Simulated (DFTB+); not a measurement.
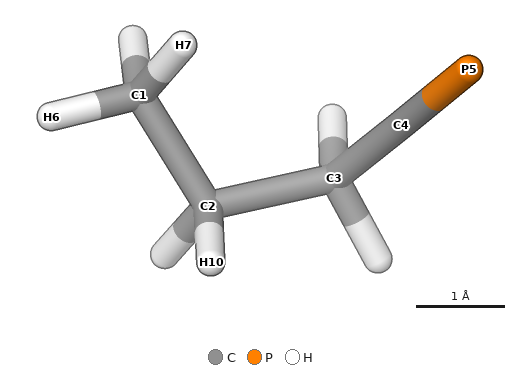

Fig. 1: The structure as given in the input (stick view, seen at a tilt; atoms are numbered from 1 in the order of the input). Bond lengths as drawn: C–C 1.44 to 1.54 Å, C–H 1.09 to 1.10 Å and C–P 1.55 Å.

# Energy and gradient calculation, with input and output: C4H7P

The run: energy and gradient calculation of C4H7P, SMILES CCCC#P. Method and program: DFTB3, U-SCC, dispersion D3(BJ) (DFTB+ 25.1).

The geometry comes from this level: GFN2-xTB.

**Input (dftb_in.hsd)**
```
# DFTB3 energy and gradient
Geometry = GenFormat {
  12 C
  C P H
     1  1     -0.867480      0.777620      0.799780
     2  1      0.514380      0.159350      0.635480
     3  1      0.513690     -0.957130     -0.419630
     4  1      0.225430     -0.443920     -1.736660
     5  2     -0.079910      0.155190     -3.135230
     6  3     -0.840690      1.582910      1.529880
     7  3     -1.214750      1.182610     -0.148740
     8  3     -1.584180      0.031190      1.137170
     9  3      0.847730     -0.258370      1.588240
    10  3      1.227780      0.930720      0.336700
    11  3      1.493300     -1.448690     -0.434530
    12  3     -0.235300     -1.711480     -0.152470
}

Hamiltonian = DFTB {
  SCC = Yes
  SlaterKosterFiles = Type2FileNames {
    Prefix = "slakos/"
    Separator = ""
    Suffix = ".spl"
    LowerCaseTypeName = Yes
  }
  MaxAngularMomentum = {
    C = "p"
    P = "d"
    H = "s"
  }
  ThirdOrderFull = Yes
  HubbardDerivs = {
    C = -0.1492
    P = -0.14
    H = -0.1857
  }
  HCorrection = Damping {
    Exponent = 4.0
  }
  SCCTolerance = 1e-08
  MaxSCCIterations = 300
  Filling = Fermi {
    Temperature [K] = 300
  }
  SpinPolarisation = Colinear {
    UnpairedElectrons = 0
  }
  SpinConstants = {
    ShellResolvedSpin = No
    C = -0.023
    P = -0.015
    H = -0.072
  }
  Dispersion = DftD3 {
    Damping = BeckeJohnson {
      a1 = 0.5719
      a2 = 3.6017
    }
    s6 = 1.0
    s8 = 0.5883
  }
}

Analysis = {
  PrintForces = Yes
}

Options = {
  WriteResultsTag = Yes
}

ParserOptions = {
  ParserVersion = 14
}
```

Run on 1 thread of Intel Xeon (Sapphire Rapids), 16 GiB of memory available, shared host.

Launched with:
```bash
dftb+ > dftb.out
```

**The program's output**
```
|  DFTB+ development version (commit: a23bfb2)

Reading input file 'dftb_in.hsd'
Parser version: 14

--------------------------------------------------------------------------------
Reading SK-files:
./slakos/cc.spl
./slakos/cp.spl
./slakos/ch.spl
./slakos/pp.spl
./slakos/ph.spl
./slakos/hh.spl
Done.

Processed input in HSD format written to 'dftb_pin.hsd'

Starting initialization...
--------------------------------------------------------------------------------
OpenMP threads:              1
Chosen random seed:          198595703
Current stacksize:           unlimited
Mode:                        Static calculation
Self consistent charges:     Yes
SCC-tolerance:                 0.100000E-07
Max. scc iterations:                    300
Shell resolved Hubbard:      No
Spin polarisation:           Yes
Nr. of up electrons:            14.000000
Nr. of down electrons:          14.000000
Periodic boundaries:         No
Electronic solver:           Relatively robust
Mixer:                       Broyden mixer
Mixing parameter:                  0.200000
Nr. of chrg. vec. in memory:            300
Max. SCC-cycles:                        300
Electronic temperature:              0.950045E-03 H      0.258520E-01 eV
Initial charges:             Set automatically (system chrg:   0.000E+00)
Included shells:             C:  s, p
                             P:  s, p, d
                             H:  s
s-dftd3 library version:     1.0.0
-> damping function:         rational damping
Spin coupling constants:     C   1(s)-1(s):  -0.230000E-01
                             C   1(s)-2(p):  -0.230000E-01
                             C   2(p)-1(s):  -0.230000E-01
                             C   2(p)-2(p):  -0.230000E-01
                             P   1(s)-1(s):  -0.150000E-01
                             P   1(s)-2(p):  -0.150000E-01
                             P   1(s)-3(d):  -0.150000E-01
                             P   2(p)-1(s):  -0.150000E-01
                             P   2(p)-2(p):  -0.150000E-01
                             P   2(p)-3(d):  -0.150000E-01
                             P   3(d)-1(s):  -0.150000E-01
                             P   3(d)-2(p):  -0.150000E-01
                             P   3(d)-3(d):  -0.150000E-01
                             H   1(s)-1(s):  -0.720000E-01
Full 3rd order correction    Yes
Damped SCC                   Yes
Damped species(s):           H
Extra options:
                             Mulliken analysis
                             Force calculation
Force type                   original

--------------------------------------------------------------------------------

***  Geometry step: 0

 iSCC Total electronic   Diff electronic      SCC error
    1   -0.11502988E+02    0.00000000E+00    0.49343281E+00
    2   -0.11504210E+02   -0.11502988E+02    0.25956471E-01
    3   -0.11504531E+02   -0.12224969E-02    0.20517867E-01
    4   -0.11504791E+02   -0.32063827E-03    0.33384302E-02
    5   -0.11504794E+02   -0.26024691E-03    0.19849291E-02
    6   -0.11504795E+02   -0.33744419E-05    0.46590060E-03
    7   -0.11504795E+02   -0.45495339E-06    0.18377299E-03
    8   -0.11504795E+02   -0.46482976E-07    0.20436995E-04
    9   -0.11504795E+02   -0.31558418E-08    0.21271198E-04
   10   -0.11504795E+02   -0.38502534E-10    0.11146242E-05
   11   -0.11504795E+02   -0.98257402E-10    0.40379165E-06
   12   -0.11504795E+02   -0.25934810E-12    0.70283125E-07
   13   -0.11504795E+02   -0.39079850E-13    0.86189635E-08

Total Energy:                      -11.2813844905 H         -306.9821 eV
Extrapolated to 0K:                -11.2813844905 H         -306.9821 eV
Total Mermin free energy:          -11.2813844905 H         -306.9821 eV
Force related energy:              -11.2813844905 H         -306.9821 eV

--------------------------------------------------------------------------------
--------------------------------------------------------------------------------
SCC                                    +       0.01 ( 80.8%)       0.02 ( 85.7%)
--------------------------------------------------------------------------------
Missing                                +       0.00 ( 19.2%)       0.00 ( 14.3%)
Total                                  =       0.01 (100.0%)       0.03 (100.0%)
--------------------------------------------------------------------------------
```

**Results in brief**

| quantity | value |
| --- | --- |
| outcome | converged |
| total energy | −11.281384 hartree |
| dispersion energy | −0.010632 hartree |
| basis functions | 32 |
| largest force | 1.057 eV/Å |
| HOMO | −6.60 eV |
| LUMO | −2.78 eV |
| dipole moment | 1.63 D |
| peak memory | 0.069 GiB |

**Notes**

The record of the run, not the program, notes: third-order terms on a second-order parameter set.

Time and hardware: the DFTB+ run behind this (12 atoms in its input) took 0.08 s of wall time on one thread of Intel Xeon Platinum 8488C (Sapphire Rapids). The machine was shared with other jobs, which can slow a run.
